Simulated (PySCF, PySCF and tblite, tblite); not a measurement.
# C5H4OS: conformers and averaged spectra

Aim: find the conformers of C5H4OS (`O=Cc1cccs1`), weigh them, and average their properties.

Computed with tblite 0.8.0 (tight binding) and PySCF 2.14.0 (DFT, with response routines of our own); each step states its level. Atoms count from 0 throughout.

## Step 1: The molecule as given

11 atoms, charge 0, multiplicity 1; geometry from: MMFF94s geometry.

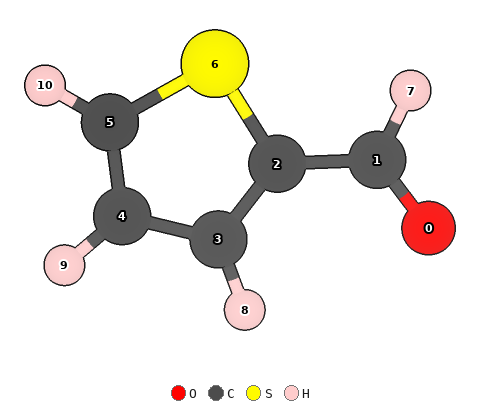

The starting geometry (oxygen red, carbon dark grey, sulfur yellow, hydrogen pink), atoms numbered.

## Step 2: GFN2-xTB relaxation, conformer 1

The job: settings as JSON, then the geometry in Å.

```
{"job": {"xc": "GFN2-xTB", "basis": "xTB", "kind": "relax"}, "charge": 0, "multiplicity": 1}
O      2.857200    -0.760000    -0.253800
C      2.129600     0.198300     0.049200
C      0.699400     0.168300     0.057000
C     -0.147600    -0.863800    -0.294900
C     -1.523600    -0.519300    -0.161500
C     -1.689800     0.781900     0.253700
S     -0.184100     1.569400     0.506900
H      2.611800     1.147900     0.373000
H      0.221400    -1.845700    -0.603300
H     -2.353700    -1.184200    -0.381100
H     -2.615100     1.309800     0.428900
```

Run with:

```console
> OMP_NUM_THREADS=1 python ens_run.py task.json out
```

The driver reads the study from task.json and runs its stages one after another.

Output:

```text
step      E/eV     max force
  0    -544.47265    2.554
  1    -544.50127    2.663
  2    -544.54656    0.299
  3    -544.55128    0.186
  4    -544.55624    0.136
  5    -544.55731    0.103
  6    -544.55854    0.072
  7    -544.55888    0.044
  8    -544.55908    0.042
  9    -544.55918    0.029
 10    -544.55918    0.029
 11    -544.55921    0.017
 12    -544.55924    0.015
 13    -544.55926    0.013
 14    -544.55929    0.014
 15    -544.55931    0.021
 16    -544.55933    0.021
 17    -544.55936    0.019
 18    -544.55938    0.018
 19    -544.55940    0.012
 20    -544.55941    0.011
 21    -544.55942    0.011
 22    -544.55942    0.010
 23    -544.55943    0.009
 24    -544.55944    0.006
 25    -544.55944    0.004
```

Relaxing gained 0.087 eV and moved the atoms by 0.02 Å on average (rms).

GFN2-xTB relaxation, conformer 2:

The job: settings as JSON, then the geometry in Å.

```
{"job": {"xc": "GFN2-xTB", "basis": "xTB", "kind": "relax"}, "charge": 0, "multiplicity": 1}
O      2.771200     0.499000     1.313000
C      2.112200     0.110100     0.336400
C      0.684900     0.077400     0.224900
C     -0.076500    -0.350200    -0.860000
C     -1.477900    -0.232900    -0.609000
C     -1.749300     0.298200     0.623200
S     -0.313000     0.643000     1.495100
H      2.663700    -0.273300    -0.532600
H      0.357000    -0.755500    -1.764500
H     -2.253300    -0.515300    -1.317300
H     -2.713600     0.502100     1.064900
```

Output:

```text
step      E/eV     max force
  0    -544.44783    2.405
  1    -544.47932    2.693
  2    -544.52392    0.363
  3    -544.52981    0.268
  4    -544.53690    0.142
  5    -544.53861    0.126
  6    -544.54002    0.080
  7    -544.54046    0.063
  8    -544.54084    0.043
  9    -544.54099    0.038
 10    -544.54099    0.038
 11    -544.54105    0.028
 12    -544.54113    0.023
 13    -544.54117    0.020
 14    -544.54128    0.032
 15    -544.54136    0.037
 16    -544.54143    0.029
 17    -544.54150    0.032
 18    -544.54158    0.027
 19    -544.54164    0.024
 20    -544.54169    0.021
 21    -544.54171    0.021
 22    -544.54174    0.016
 23    -544.54175    0.012
 24    -544.54176    0.007
 25    -544.54176    0.006
 26    -544.54177    0.005
 27    -544.54177    0.003
```

Relaxing gained 0.094 eV and moved the atoms by 0.03 Å on average (rms).

## Step 3: DFT optimisation, start 1: PBE0-D3(BJ)/def2-SVP

The job: settings as JSON, then the geometry in Å.

```
{"job": {"kind": "geom", "xc": "PBE0", "basis": "def2-SVP", "d3": "d3bj", "grid": 1, "maxiter": 40}, "charge": 0, "multiplicity": 1}
O      2.829996    -0.766544    -0.258967
C      2.140681     0.174453     0.050146
C      0.694819     0.173561     0.052408
C     -0.150667    -0.895358     0.241666
C     -1.504575    -0.536841     0.181171
C     -1.680118     0.796268    -0.052685
S     -0.200984     1.639320    -0.203319
H      2.584438     1.139213     0.364807
H      0.214903    -1.890959     0.416047
H     -2.317318    -1.229833     0.304298
H     -2.604182     1.332822    -0.145100
```

Output:

```text
step      E/eV     max force
  0    -18111.16157   0.6676
  1    -18111.25140   0.8294
  2    -18111.26129   1.5494
  3    -18111.26166   1.2318
  4    -18111.28128   0.6569
  5    -18111.28912   0.4629
  6    -18111.29511   0.2570
  7    -18111.29900   0.2784
  8    -18111.30142   0.0688
  9    -18111.30144   0.0872
 10    -18111.30142   0.0800
 11    -18111.30149   0.0088
```

Run time: 60 s. Hardware: 1 thread of Arm Neoverse V2, shared host; peak memory 0.51 GiB.

The energy fell by 0.140 eV, and the atoms moved 0.20 Å (root mean square).

## Step 4: DFT optimisation, start 2: PBE0-D3(BJ)/def2-SVP

The job: settings as JSON, then the geometry in Å.

```
{"job": {"kind": "geom", "xc": "PBE0", "basis": "def2-SVP", "d3": "d3bj", "grid": 1, "maxiter": 40}, "charge": 0, "multiplicity": 1}
O      2.745161     0.495484     1.292838
C      2.116610     0.105424     0.339697
C      0.678320     0.084888     0.227416
C     -0.097579    -0.771618    -0.520478
C     -1.468803    -0.510212    -0.398732
C     -1.723411     0.539269     0.437477
S     -0.304054     1.227942     1.091618
H      2.623193    -0.286082    -0.566393
H      0.315521    -1.555267    -1.130359
H     -2.235369    -1.069646    -0.904034
H     -2.679554     0.945653     0.704061
```

Output:

```text
step      E/eV     max force
  0    -18111.18702   0.8128
  1    -18111.28446   0.7226
  2    -18111.29991   1.5389
  3    -18111.30953   0.8891
  4    -18111.32404   0.6499
  5    -18111.33366   0.5438
  6    -18111.33865   0.2467
  7    -18111.34172   0.2611
  8    -18111.34223   0.1638
  9    -18111.34257   0.0236
```

It took 49 s on 1 thread of Arm Neoverse V2, shared host; peak memory 0.51 GiB.

Gain 0.156 eV; displacement 0.20 Å root mean square.

## Step 5: Shieldings, conformer 1: PBE0/pcSseg-1

The job: settings as JSON, then the geometry in Å.

```
{"job": {"xc": "PBE0", "basis": "pcSseg-1", "kind": "nmr", "pop": true}, "charge": 0, "multiplicity": 1}
O      2.816774    -0.821447     0.182163
C      2.154509     0.180681     0.065005
C      0.690877     0.188868     0.063387
C     -0.145354    -0.903953     0.174556
C     -1.512189    -0.546484     0.142881
C     -1.693833     0.811804     0.008705
S     -0.212048     1.655993    -0.082439
H      2.634981     1.185163    -0.051949
H      0.247049    -1.916651     0.273081
H     -2.337921    -1.255183     0.215569
H     -2.635852     1.357312    -0.040487
```

Output:

```text
coarse grid: 10624 points
cycle   1  E = -665.6583346293  dE =  1.352e+00  |g| = 7.776e-01  |ddm| = 3.462e+00
cycle   2  E = -665.1109411659  dE =  5.474e-01  |g| = 1.790e+00  |ddm| = 3.693e+00
cycle   3  E = -665.7816649046  dE = -6.707e-01  |g| = 1.068e-01  |ddm| = 3.070e+00
cycle   4  E = -665.7828653105  dE = -1.200e-03  |g| = 8.748e-02  |ddm| = 1.975e-01
cycle   5  E = -665.7846759375  dE = -1.811e-03  |g| = 2.209e-02  |ddm| = 1.180e-01
cycle   6  E = -665.7848115118  dE = -1.356e-04  |g| = 8.004e-03  |ddm| = 3.652e-02
cycle   7  E = -665.7848257106  dE = -1.420e-05  |g| = 2.421e-03  |ddm| = 8.476e-03
cycle   8  E = -665.7848269578  dE = -1.247e-06  |g| = 7.512e-04  |ddm| = 3.165e-03
final grid: 100488 points
cycle   9  E = -665.8388458885  dE = -2.442e-06  |g| = 1.291e-02  |ddm| = 3.266e-02
cycle  10  E = -665.8387458404  dE =  1.000e-04  |g| = 2.533e-02  |ddm| = 3.596e-02
cycle  11  E = -665.8388811530  dE = -1.353e-04  |g| = 1.893e-03  |ddm| = 2.618e-02
cycle  12  E = -665.8388818657  dE = -7.126e-07  |g| = 3.663e-04  |ddm| = 2.343e-03
cycle  13  E = -665.8388819017  dE = -3.598e-08  |g| = 1.789e-04  |ddm| = 6.920e-04
cycle  14  E = -665.8388819095  dE = -7.882e-09  |g| = 4.145e-05  |ddm| = 1.790e-04
cycle  15  E = -665.8388819099  dE = -3.882e-10  |g| = 1.535e-05  |ddm| = 5.632e-05
converged SCF energy = -665.8388819099

GIAO shielding tensors (ppm)
atom      isotropic    diamagn.    paramagn.     s11        s22        s33       span
  0 O     -309.138     398.866    -708.004   -900.440   -394.916    367.942   1268.382
  1 C        2.514     240.262    -237.748    -91.282      4.687     94.138    185.420
  2 C       34.391     268.118    -233.727    -36.655     26.262    113.565    150.220
  3 C       49.012     250.372    -201.360    -29.201     15.129    161.109    190.310
  4 C       50.954     253.411    -202.457    -29.999     33.530    149.332    179.331
  5 C       42.499     260.290    -217.791    -54.208     37.994    143.712    197.920
  6 S      262.915    1056.985    -794.071    140.898    216.267    431.579    290.681
  7 H       21.589      26.125      -4.537     17.943     21.907     24.916      6.973
  8 H       23.091      31.495      -8.404     19.570     23.959     25.743      6.172
  9 H       23.942      29.907      -5.965     20.663     24.263     26.901      6.238
 10 H       23.778      29.869      -6.091     20.966     23.995     26.372      5.406
```

Run time: 15 s. Hardware: 1 thread of Arm Neoverse V2, shared host; peak memory 0.78 GiB.

This run: HOMO -7.46 eV, LUMO -2.04 eV; dipole 3.39 D.

The fields below are evaluated on a grid from the run's orbitals.

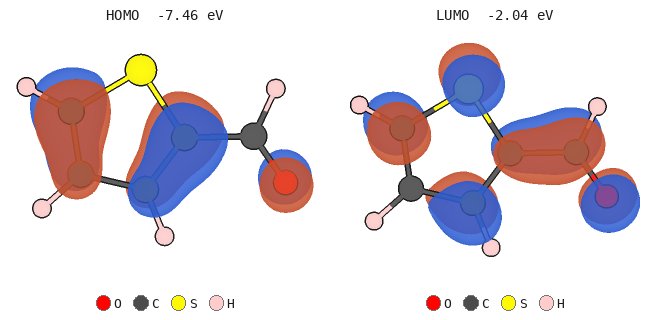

PBE0/pcSseg-1 orbitals near the gap, drawn at the value that encloses 70 % of each; the two colours are the two signs.

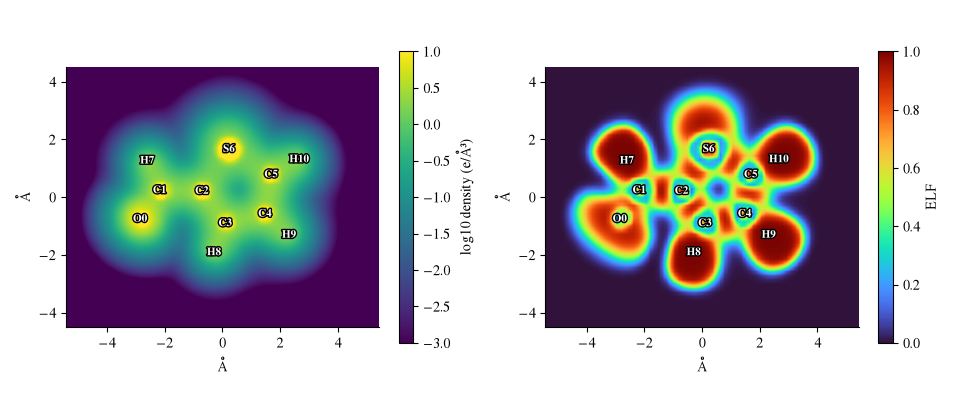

Density (left) and ELF (right) in a plane through or near 11 of the atoms.

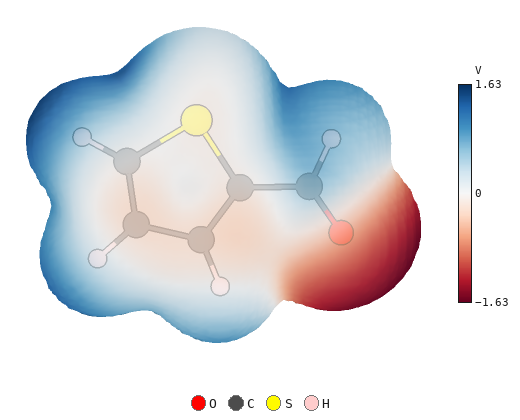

The potential that a unit positive charge feels on the 0.002 e/bohr³ surface, from -1.63 V near O0 to 1.40 V near H10.

## Step 6: Single-point energy, conformer 1: PBE0/def2-TZVP

The job, as its differences from that of step 5:

```diff
@@ -1,2 +1,2 @@
-{"job": {"xc": "PBE0", "basis": "pcSseg-1", "kind": "nmr", "pop": true}, "charge": 0, "multiplicity": 1}
+{"job": {"xc": "PBE0", "basis": "def2-TZVP", "kind": "sp"}, "charge": 0, "multiplicity": 1}
 O      2.816774    -0.821447     0.182163
```

Output:

```text
coarse grid: 10624 points
cycle   1  E = -665.8812240368  dE =  1.339e+00  |g| = 7.992e-01  |ddm| = 3.015e+00
cycle   2  E = -665.2945809541  dE =  5.866e-01  |g| = 1.853e+00  |ddm| = 8.002e+00
cycle   3  E = -666.0081630515  dE = -7.136e-01  |g| = 1.267e-01  |ddm| = 7.193e+00
cycle   4  E = -666.0099521112  dE = -1.789e-03  |g| = 1.022e-01  |ddm| = 1.884e-01
cycle   5  E = -666.0123778292  dE = -2.426e-03  |g| = 2.509e-02  |ddm| = 9.804e-02
cycle   6  E = -666.0125510754  dE = -1.732e-04  |g| = 9.711e-03  |ddm| = 3.601e-02
cycle   7  E = -666.0125723251  dE = -2.125e-05  |g| = 2.803e-03  |ddm| = 1.291e-02
cycle   8  E = -666.0125739289  dE = -1.604e-06  |g| = 9.699e-04  |ddm| = 4.402e-03
final grid: 100488 points
cycle   9  E = -666.0023092586  dE = -2.593e-05  |g| = 1.357e-02  |ddm| = 7.413e-02
cycle  10  E = -666.0022018982  dE =  1.074e-04  |g| = 2.585e-02  |ddm| = 3.676e-02
cycle  11  E = -666.0023468013  dE = -1.449e-04  |g| = 2.210e-03  |ddm| = 2.992e-02
cycle  12  E = -666.0023475846  dE = -7.833e-07  |g| = 6.585e-04  |ddm| = 4.173e-03
cycle  13  E = -666.0023476963  dE = -1.117e-07  |g| = 2.376e-04  |ddm| = 1.029e-03
cycle  14  E = -666.0023477102  dE = -1.382e-08  |g| = 6.109e-05  |ddm| = 1.889e-04
cycle  15  E = -666.0023477110  dE = -8.375e-10  |g| = 2.147e-05  |ddm| = 6.864e-05
converged SCF energy = -666.0023477110
```

It took 12 s on 1 thread of Arm Neoverse V2, shared host; peak memory 0.87 GiB.

This run: HOMO -7.39 eV, LUMO -2.02 eV; dipole 3.46 D.

## Step 7: Shieldings, conformer 2: PBE0/pcSseg-1

The job: settings as JSON, then the geometry in Å.

```
{"job": {"xc": "PBE0", "basis": "pcSseg-1", "kind": "nmr", "pop": false}, "charge": 0, "multiplicity": 1}
O      2.756527     0.828111     1.081285
C      2.130114     0.096878     0.353013
C      0.676429     0.078111     0.234597
C     -0.093779    -0.731397    -0.576663
C     -1.479104    -0.483532    -0.433305
C     -1.730885     0.509831     0.485193
S     -0.302224     1.146054     1.175825
H      2.638898    -0.650866    -0.307772
H      0.338383    -1.475818    -1.248028
H     -2.261654    -1.010656    -0.980006
H     -2.702670     0.899120     0.788972
```

Output:

```text
coarse grid: 10624 points
cycle   1  E = -665.6656955226  dE =  1.348e+00  |g| = 7.612e-01  |ddm| = 3.481e+00
cycle   2  E = -665.2265086182  dE =  4.392e-01  |g| = 1.652e+00  |ddm| = 3.175e+00
cycle   3  E = -665.7815339169  dE = -5.550e-01  |g| = 1.333e-01  |ddm| = 2.575e+00
cycle   4  E = -665.7833437475  dE = -1.810e-03  |g| = 1.028e-01  |ddm| = 2.453e-01
cycle   5  E = -665.7861507491  dE = -2.807e-03  |g| = 2.196e-02  |ddm| = 1.458e-01
cycle   6  E = -665.7862794402  dE = -1.287e-04  |g| = 7.137e-03  |ddm| = 3.111e-02
cycle   7  E = -665.7862906324  dE = -1.119e-05  |g| = 2.234e-03  |ddm| = 8.165e-03
cycle   8  E = -665.7862916481  dE = -1.016e-06  |g| = 7.459e-04  |ddm| = 2.866e-03
final grid: 100488 points
cycle   9  E = -665.8406370903  dE =  4.459e-06  |g| = 1.339e-02  |ddm| = 2.842e-02
cycle  10  E = -665.8405136977  dE =  1.234e-04  |g| = 2.743e-02  |ddm| = 3.858e-02
cycle  11  E = -665.8406745873  dE = -1.609e-04  |g| = 1.943e-03  |ddm| = 2.936e-02
cycle  12  E = -665.8406753641  dE = -7.768e-07  |g| = 3.366e-04  |ddm| = 2.173e-03
cycle  13  E = -665.8406753949  dE = -3.083e-08  |g| = 1.389e-04  |ddm| = 6.308e-04
cycle  14  E = -665.8406753994  dE = -4.440e-09  |g| = 4.996e-05  |ddm| = 1.696e-04
cycle  15  E = -665.8406754000  dE = -6.178e-10  |g| = 1.418e-05  |ddm| = 5.818e-05
converged SCF energy = -665.8406754000

GIAO shielding tensors (ppm)
atom      isotropic    diamagn.    paramagn.     s11        s22        s33       span
  0 O     -303.086     395.980    -699.066   -877.318   -388.341    356.402   1233.720
  1 C        1.523     241.319    -239.796    -89.239      2.287     91.521    180.760
  2 C       31.849     267.070    -235.221    -21.040      8.588    108.000    129.040
  3 C       44.658     251.357    -206.699    -35.351     14.112    155.213    190.565
  4 C       52.033     253.009    -200.975    -29.073     36.002    149.171    178.244
  5 C       40.855     260.675    -219.821    -57.765     34.479    145.850    203.615
  6 S      268.563    1056.563    -788.000    117.556    250.342    437.789    320.233
  7 H       21.423      26.929      -5.506     18.451     21.498     24.321      5.871
  8 H       23.744      31.357      -7.612     21.647     23.406     26.181      4.533
  9 H       24.045      29.867      -5.822     21.053     24.172     26.909      5.855
 10 H       23.663      29.895      -6.232     20.896     23.804     26.288      5.392
```

Wall time 9.8 s (1 thread of Arm Neoverse V2, shared host); peak memory 0.79 GiB.

Key values: HOMO -7.47 eV, LUMO -2.04 eV; dipole 3.85 D.

## Step 8: Single-point energy, conformer 2: PBE0/def2-TZVP

The job, as its differences from that of step 7:

```diff
@@ -1,2 +1,2 @@
-{"job": {"xc": "PBE0", "basis": "pcSseg-1", "kind": "nmr", "pop": false}, "charge": 0, "multiplicity": 1}
+{"job": {"xc": "PBE0", "basis": "def2-TZVP", "kind": "sp"}, "charge": 0, "multiplicity": 1}
 O      2.756527     0.828111     1.081285
```

Output:

```text
coarse grid: 10624 points
cycle   1  E = -665.8885634741  dE =  1.335e+00  |g| = 7.832e-01  |ddm| = 3.002e+00
cycle   2  E = -665.4180577484  dE =  4.705e-01  |g| = 1.711e+00  |ddm| = 5.696e+00
cycle   3  E = -666.0079889085  dE = -5.899e-01  |g| = 1.531e-01  |ddm| = 4.901e+00
cycle   4  E = -666.0104443149  dE = -2.455e-03  |g| = 1.162e-01  |ddm| = 2.060e-01
cycle   5  E = -666.0139262257  dE = -3.482e-03  |g| = 2.533e-02  |ddm| = 1.233e-01
cycle   6  E = -666.0141001611  dE = -1.739e-04  |g| = 8.267e-03  |ddm| = 3.206e-02
cycle   7  E = -666.0141151789  dE = -1.502e-05  |g| = 2.682e-03  |ddm| = 1.089e-02
cycle   8  E = -666.0141165985  dE = -1.420e-06  |g| = 9.846e-04  |ddm| = 3.697e-03
final grid: 100488 points
cycle   9  E = -666.0040141348  dE = -1.608e-05  |g| = 1.355e-02  |ddm| = 6.325e-02
cycle  10  E = -666.0038925744  dE =  1.216e-04  |g| = 2.695e-02  |ddm| = 3.555e-02
cycle  11  E = -666.0040504660  dE = -1.579e-04  |g| = 2.517e-03  |ddm| = 3.068e-02
cycle  12  E = -666.0040516505  dE = -1.184e-06  |g| = 5.709e-04  |ddm| = 3.998e-03
cycle  13  E = -666.0040517341  dE = -8.363e-08  |g| = 1.765e-04  |ddm| = 6.399e-04
cycle  14  E = -666.0040517409  dE = -6.805e-09  |g| = 7.100e-05  |ddm| = 1.896e-04
cycle  15  E = -666.0040517421  dE = -1.211e-09  |g| = 2.046e-05  |ddm| = 6.368e-05
cycle  16  E = -666.0040517422  dE = -9.732e-11  |g| = 5.169e-06  |ddm| = 1.623e-05
converged SCF energy = -666.0040517422
```

Wall time 13 s (1 thread of Arm Neoverse V2, shared host); peak memory 0.87 GiB.

In short: HOMO -7.40 eV, LUMO -2.02 eV; dipole 3.88 D.

## Step 9: Averages: properties at PBE0/pcSseg-1

The job: settings as JSON, then the geometry in Å.

```
{"job": {"study": "conf", "smiles": "O=Cc1cccs1", "search": {"seed": 777, "n_embed": 90, "ff_keep": 14, "window": 4.0, "nmax": 5, "temps": [250, 273.15, 298.15, 323.15, 373.15], "t_ref": 298.15, "order": 0.0005, "geom": true}, "level": {"nmr": {"xc": "PBE0", "basis": "pcSseg-1"}, "sp": {"xc": "PBE0", "basis": "def2-TZVP"}}, "kind": "conf"}, "charge": 0, "multiplicity": 1}
O      2.756527     0.828111     1.081285
C      2.130114     0.096878     0.353013
C      0.676429     0.078111     0.234597
C     -0.093779    -0.731397    -0.576663
C     -1.479104    -0.483532    -0.433305
C     -1.730885     0.509831     0.485193
S     -0.302224     1.146054     1.175825
H      2.638898    -0.650866    -0.307772
H      0.338383    -1.475818    -1.248028
H     -2.261654    -1.010656    -0.980006
H     -2.702670     0.899120     0.788972
```

Output:

```text
conformer  sym    E(xTB)   E(DFT)   G(298.15 K)  weight  dipole/D
    1     Cs      0.000    1.078    1.102   0.1347    3.461
    2     Cs      0.327    0.000    0.000   0.8653    3.885

mean shielding (ppm) by class
class atoms           250 K   273.15 K   298.15 K   323.15 K   373.15 K
  0 O  0           -303.672   -303.784   -303.901   -304.013   -304.219
  1 C  1              1.619      1.637      1.656      1.675      1.708
  2 C  2             32.096     32.143     32.192     32.239     32.325
  3 C  3              45.08      45.16     45.245     45.325     45.473
  4 C  4             51.929     51.909     51.888     51.868     51.831
  5 C  5             41.014     41.044     41.076     41.107     41.163
  6 S  6            268.015    267.911    267.802    267.697    267.505
  7 H  7             21.439     21.442     21.446     21.449     21.454
  8 H  8             23.681     23.669     23.656     23.644     23.622
  9 H  9             24.035     24.033     24.031     24.029     24.025
 10 H  10            23.674     23.676     23.678      23.68     23.684
```

Run time: 51 s. Hardware: 1 thread of Arm Neoverse V2, shared host. This counts the runs that the step sums up.

The search (ETKDG and KDG, MMFF94s, GFN2-xTB) embedded 90 structures, kept 2 distinct ones after the force field and 2 after xTB; 2 were carried on (window 4.0 kcal/mol at the search's own energies). Energies: PBE0/def2-TZVP with D3(BJ).

Conformer by conformer (298 K):

| no. | group | mirror pair | ΔE xTB | ΔE DFT | ΔG | weight (%) | μ (D) | O0–C1–C2–S6 (°) | A, B, C (GHz) |
| --- | --- | --- | --- | --- | --- | --- | --- | --- | --- |
| 1 | Cs | no | 0.00 | 1.08 | 1.10 | 13.5 | 3.46 | 179 | 5.04, 1.79, 1.32 |
| 2 | Cs | no | 0.33 | 0.00 | 0.00 | 86.5 | 3.88 | 0 | 5.11, 1.89, 1.38 |

Energies in kcal/mol. ΔG holds xTB vibrations and rotation, symmetry numbers and mirror pairs.

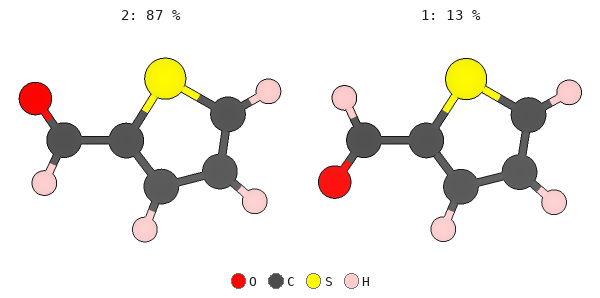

The conformers with their weights.

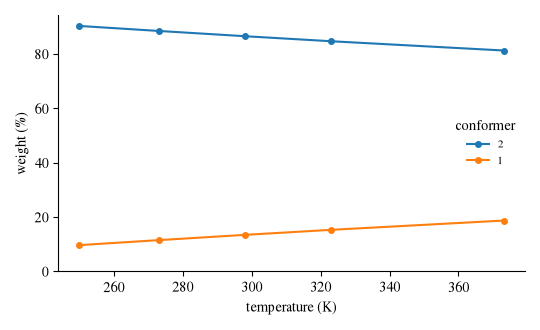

Weights against temperature.

How the weights hang on the way they are made:

| scheme | 2 | 1 | mean μ (D) |
| --- | --- | --- | --- |
| DFT free energy | 87 | 13 | 3.83 |
| DFT energy, symmetry counted | 86 | 14 | 3.83 |
| DFT energy alone | 86 | 14 | 3.83 |
| xTB energy, symmetry counted | 37 | 63 | 3.62 |
| xTB free energy | 37 | 63 | 3.62 |
| lowest conformer only | 100 | 0 | 3.88 |
| equal weights | 50 | 50 | 3.67 |
| conformers found from three starts alone | 100 | 0 | 3.88 |

Shifts against references run at the same level (33S CS2 496, 17O H2O 334.6, 13C TMS 184.4, 1H TMS 31.27 ppm of shielding), by class of atoms, at 298 K:

| atoms | environment | no. 2 | no. 1 | average |
| --- | --- | --- | --- | --- |
| C1 | aldehyde carbonyl carbon | 182.9 | 181.9 | 182.8 |
| C2 | substituted aromatic carbon next to the ring sulfur | 152.6 | 150.0 | 152.2 |
| C5 | aromatic CH next to the ring sulfur | 143.6 | 141.9 | 143.3 |
| C3 | aromatic CH | 139.8 | 135.4 | 139.2 |
| C4 | aromatic CH | 132.4 | 133.5 | 132.5 |
| H7 | hydrogen on an aldehyde carbonyl carbon | 9.84 | 9.68 | 9.82 |
| H8 | hydrogen on an aromatic CH | 7.52 | 8.18 | 7.61 |
| H10 | hydrogen on an aromatic CH next to the ring sulfur | 7.60 | 7.49 | 7.59 |
| H9 | hydrogen on an aromatic CH | 7.22 | 7.32 | 7.24 |
| O0 | aldehyde oxygen | 637.6 | 643.7 | 638.5 |
| S6 | aromatic ring sulfur | 227 | 233 | 228 |

Effective distances for nuclear Overhauser effects, ⟨r⁻⁶⟩^(−1/6) over all pairs of two classes (Å): H9···H10 2.64; H8···H9 2.66; H7···H8 2.68.

[end of part 1 of 4]
